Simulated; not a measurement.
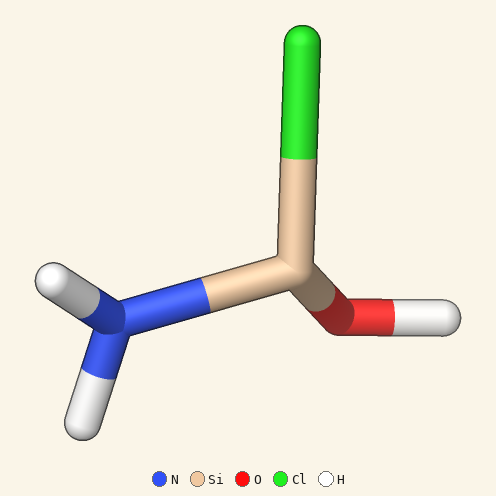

Starting geometry of the run.

Input:

```yaml
crystal:
  periodic: [false, false, false]
  atoms:
    - {symbol: N, position_ang: [-0.447466, 1.069777, 0.302650]}
    - {symbol: Si, position_ang: [0.431300, -0.174723, -0.456054]}
    - {symbol: O, position_ang: [0.600644, -1.333256, 0.697375]}
    - {symbol: Cl, position_ang: [-0.699560, -0.791500, -2.082633]}
    - {symbol: H, position_ang: [-0.895866, 1.786742, -0.243488]}
    - {symbol: H, position_ang: [-0.176115, 1.392687, 1.217838]}
    - {symbol: H, position_ang: [1.248363, -2.017726, 0.518612]}
basis:
  gaussian: {orbitals: "6-31G*"}
magnetization: {spin_polarized: false, initial_magnetization: 1}
hamiltonian: {xc: {name: BLYP}, dispersion: d4}
md: {timestep: 1 fs, n_steps: 30, ensemble: nve, temperature: 1000, initial_velocities: maxwell_boltzmann, seed: 712}
```

Command:

```sh
dft run in.yaml --threads 4 --pin off --events-out ev --progress --plain --max-ram 10444MiB
```

What the program printed (its end):

```
mean field -23985.32642869 eV, -881.4444884162 hartree, gradient 2.6e-5 eV, S^2 0.750000; 3 other end points of the search recorded, 0 dependent functions left out
the calculation of the forces begins
reference -23985.32671918 eV, -881.4444990917 hartree; 25, 24 occupied and 49, 50 virtual orbitals, 880 factors
md step    30: t =    30.00 fs  T =   293.1 K  F+E_penalty+E_count = -23985.67215803 eV  E_kin = 0.189439 eV  conserved = -23985.48271906 eV  (86 SCF iters, 5 dispersion substeps)
Total energy: -23985.67244852 eV, -881.4572044105 hartree
Atom 0 at    -0.450483     0.953054     0.429706 Å, force     0.017165     0.731257    -3.040143 eV/Å
Atom 1 at     0.569195    -0.160615    -0.475660 Å, force    -2.049232     0.403955    -0.071371 eV/Å
Atom 2 at     0.550380    -1.180433     0.862911 Å, force     1.009830    -1.100412    -0.476010 eV/Å
Atom 3 at    -0.787032    -0.820034    -2.214539 Å, force     0.955199     0.322931     0.872866 eV/Å
Atom 4 at    -0.601029     1.919137     0.188199 Å, force    -0.231569     0.579450    -0.551419 eV/Å
Atom 5 at    -0.404522     0.891085     1.393965 Å, force     0.343229    -0.480794     2.813462 eV/Å
Atom 6 at     1.255851    -1.841735     0.703073 Å, force    -0.044622    -0.456387     0.452615 eV/Å
Dipole moment:     0.495775     0.290065     0.475377 e Å
```

The calculation finished and met its thresholds.

Cost: the run behind this (7 atoms in its input) took 24 s of wall time on 4 threads of Arm Neoverse V2. The host was shared, so the time is rough. The program was a development build.
